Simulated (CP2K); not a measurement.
**Pade/SZV-MOLOPT-SR-GTH (core potential) run of AuF (SMILES [F][Au])**

What is the vertical singlet–triplet gap of AuF at Pade/SZV-MOLOPT-SR-GTH (core potential)? 

Program for the calculation: CP2K 2026.2.

7 further runs of the same task are left out: 5 that didn't finish, 2 set aside as unsound or not needed.

### 1 The system as given

AuF: 2 atoms, total charge 0, spin state singlet. SMILES: `[F][Au]`. The shape is that of a PBE0-D4/def2-TZVP optimisation.

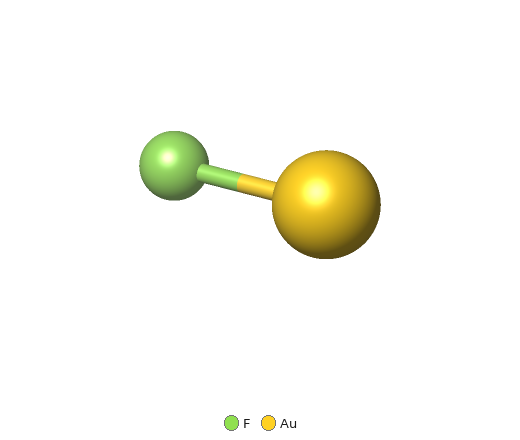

The structure, seen from a chosen angle (fluorine green, gold amber).

### 2 A single-point energy at Pade/SZV-MOLOPT-SR-GTH (core potential)

qs.inp

```
&FORCE_EVAL
  METHOD QS
  &DFT
    BASIS_SET_FILE_NAME BASIS_MOLOPT
    POTENTIAL_FILE_NAME GTH_POTENTIALS
    &QS
      METHOD GPW
      EPS_DEFAULT 1.0E-10
    &END QS
    &MGRID
      CUTOFF 400
      REL_CUTOFF 50
      NGRIDS 4
    &END MGRID
    &POISSON
      PERIODIC NONE
      POISSON_SOLVER MULTIPOLE
    &END POISSON
    &SCF
      SCF_GUESS ATOMIC
      EPS_SCF 1.0E-06
      MAX_SCF 40
      &OT
        MINIMIZER CG
        PRECONDITIONER FULL_SINGLE_INVERSE
      &END OT
      &OUTER_SCF
        EPS_SCF 1.0E-06
        MAX_SCF 5
      &END OUTER_SCF
    &END SCF
    &XC
      &XC_FUNCTIONAL PADE
      &END XC_FUNCTIONAL
    &END XC
    &PRINT
      &MOMENTS
        PERIODIC F
        REFERENCE COM
        MAX_MOMENT 1
      &END MOMENTS
      &MO_CUBES
        NLUMO 5
        NHOMO -1
        WRITE_CUBE F
      &END MO_CUBES
      &HIRSHFELD OFF
      &END HIRSHFELD
    &END PRINT
  &END DFT
  &SUBSYS
    &CELL
      ABC 8.7 7.6 7.8
      PERIODIC NONE
    &END CELL
    &COORD
      UNIT bohr
      F      1.5868030    -0.6181294     0.7848033
      Au    -1.5312451     0.5045569    -0.7772444
    &END COORD
    &TOPOLOGY
      &CENTER_COORDINATES
      &END CENTER_COORDINATES
    &END TOPOLOGY
    &KIND F
      BASIS_SET SZV-MOLOPT-SR-GTH-q7
      POTENTIAL GTH-PADE-q7
    &END KIND
    &KIND Au
      BASIS_SET SZV-MOLOPT-SR-GTH-q11
      POTENTIAL GTH-PADE-q11
    &END KIND
  &END SUBSYS
&END FORCE_EVAL

&GLOBAL
  PROJECT_NAME qs
  RUN_TYPE ENERGY
  PRINT_LEVEL MEDIUM
&END GLOBAL
```

Command:

```bash
OMP_NUM_THREADS=1 cp2k.psmp qs.inp > qs.out
```

Output:

```text
CP2K| version string:                                       CP2K version 2026.2
[...]
 GLOBAL| Method name                                                        CP2K
[...]
 GLOBAL| Run type                                                         ENERGY
[...]
 DFT| Spin restricted Kohn-Sham (RKS) calculation                            RKS
 DFT| Multiplicity                                                             1
[...]
 DFT| Charge                                                                   0
[...]
 FUNCTIONAL| PADE:
 QS| Method:                                                                 GPW
[...]
 QS| Density cutoff [a.u.]:                                                200.0
[...]
 QS| Relative density cutoff [a.u.]:                                        25.0
[...]
                             - Atoms:                                          2
[...]
                             - Spherical basis functions:                     13
[...]
 Number of electrons:                                                         18
[...]
     1 OT CG       0.80E-01    0.2     0.22731528       -57.0490840659 -5.70E+01
[...]
    24 OT CG       0.91E-01    0.2     0.00000098       -57.3164340805 -9.70E-12
  *** SCF run converged in    24 steps ***
[...]
  Overlap energy of the core charge distribution:               0.00000012142880
  Self energy of the core charge distribution:               -121.10773488100641
  Core Hamiltonian energy:                                     36.51594195836149
  Hartree energy:                                              36.88919907967673
  Exchange-correlation energy:                                 -9.61384035897670
  Total energy:                                               -57.31643408051608
[...]
                     Mulliken Population Analysis
 #  Atom  Element  Kind  Atomic population                           Net charge
       1     F        1          7.336344                             -0.336344
       2     Au       2         10.663656                              0.336344
 # Total charge                             18.000000                  0.000000
[...]
  Dipole moment [Debye]
    X= -0.2593940E+01 Y=  0.9456814E+00 Z= -0.1312660E+01  Total=      3.0571088
[...]
 HOMO - LUMO gap [eV] :    1.910935
 ENERGY| Total FORCE_EVAL ( QS ) energy [hartree]            -57.316434080516082
[...]
```

Run time: 8.1 s. Hardware: 1 thread of Arm Neoverse V1, shared host; peak memory 0.45 GiB.

### 3 The triplet at the same level

job.inp

```
&GLOBAL
    PROJECT job
    RUN_TYPE ENERGY
    PRINT_LEVEL MEDIUM
&END
&FORCE_EVAL
    METHOD QUICKSTEP
    &DFT
        BASIS_SET_FILE_NAME BASIS_MOLOPT
        POTENTIAL_FILE_NAME GTH_POTENTIALS
        MULTIPLICITY 3
        UKS T
        &QS
            METHOD GPW
            EPS_DEFAULT 1.0E-10
        &END
        &MGRID
            CUTOFF 400
            REL_CUTOFF 50
            NGRIDS 4
        &END
        &POISSON
            PERIODIC NONE
            POISSON_SOLVER MULTIPOLE
        &END
        &SCF
            SCF_GUESS ATOMIC
            EPS_SCF 1.0E-06
            MAX_SCF 40
            &OT
                MINIMIZER CG
                PRECONDITIONER FULL_SINGLE_INVERSE
            &END
            &OUTER_SCF
                EPS_SCF 1.0E-06
                MAX_SCF 10
            &END
        &END
        &XC
            &XC_FUNCTIONAL PADE
            &END
        &END
        &PRINT
            &MOMENTS
                PERIODIC F
                REFERENCE COM
                MAX_MOMENT 1
            &END
            &MO_CUBES
                NLUMO 3
                NHOMO -1
                WRITE_CUBE F
            &END
            &HIRSHFELD OFF
            &END
        &END
    &END
    &SUBSYS
        &CELL
            ABC 8.7 7.6 7.8
            PERIODIC NONE
        &END
        &COORD
            F      5.175000     3.502950     4.313300
            Au     3.525000     4.097050     3.486700
        &END
        &KIND F
            BASIS_SET SZV-MOLOPT-SR-GTH-q7
            POTENTIAL GTH-PADE-q7
        &END
        &KIND Au
            BASIS_SET SZV-MOLOPT-SR-GTH-q11
            POTENTIAL GTH-PADE-q11
        &END
    &END
&END
```

Command:

```bash
OMP_NUM_THREADS=1 cp2k.psmp job.inp > job.out
```

Output:

```text
CP2K| version string:                                       CP2K version 2026.2
[...]
 GLOBAL| Method name                                                        CP2K
[...]
 GLOBAL| Run type                                                         ENERGY
[...]
 DFT| Spin unrestricted (spin-polarized) Kohn-Sham calculation               UKS
 DFT| Multiplicity                                                             3
[...]
 DFT| Charge                                                                   0
[...]
 FUNCTIONAL| PADE:
 QS| Method:                                                                 GPW
[...]
 QS| Density cutoff [a.u.]:                                                200.0
[...]
 QS| Relative density cutoff [a.u.]:                                        25.0
[...]
                             - Atoms:                                          2
[...]
                             - Spherical basis functions:                     13
[...]
 Number of electrons:                                                         10
[...]
     1 OT CG       0.80E-01    0.3     0.09221843       -57.0257637229 -5.70E+01
[...]
    10 OT CG       0.33E+00    0.4     0.00000091       -57.2430933937 -4.06E-11
  *** SCF run converged in    10 steps ***
[...]
  Overlap energy of the core charge distribution:               0.00000012142882
  Self energy of the core charge distribution:               -121.10773488100641
  Core Hamiltonian energy:                                     36.01510648767763
  Hartree energy:                                              37.35819416050148
  Exchange-correlation energy:                                 -9.50865928229342
  Total energy:                                               -57.24309339369189
[...]
                     Mulliken Population Analysis
 #  Atom  Element  Kind  Atomic population (alpha,beta) Net charge  Spin moment
       1     F        1         3.925150     3.322889    -0.248038     0.602261
       2     Au       2         6.074850     4.677111     0.248038     1.397739
 # Total charge and spin       10.000000     8.000000     0.000000     2.000000
[...]
  Dipole moment [Debye]
    X= -0.5159405E+00 Y=  0.8840430E-01 Z= -0.2048630E+00  Total=      0.5621199
[...]
 HOMO - LUMO gap [eV] :    0.051712
 ENERGY| Total FORCE_EVAL ( QS ) energy [hartree]            -57.243093393691886
[...]
```

It took 3.2 min on 1 thread of Arm Neoverse V1, shared host; peak memory 0.49 GiB.

### 4 Summary of results

At Pade/SZV-MOLOPT-SR-GTH (core potential):

| quantity | value |
| --- | --- |
| singlet: total energy | -57.31643 Eh |
| singlet: dipole moment | 3.06 D |
| singlet: HOMO energy | -7.17 eV |
| singlet: LUMO energy | -5.26 eV |
| singlet: HOMO–LUMO gap | 1.91 eV |
| triplet: total energy | -57.24309 Eh |
| triplet: dipole moment | 0.56 D |
| triplet: HOMO energy (highest over α and β) | -5.99 eV |
| triplet: ⟨S²⟩ | 2.001 |
| vertical energy of the triplet above the singlet | 1.996 eV |

In words: At this shape the triplet lies 2.00 eV (193 kJ/mol) above the singlet. In a minimal basis such a difference can be off by several eV, whatever the method.
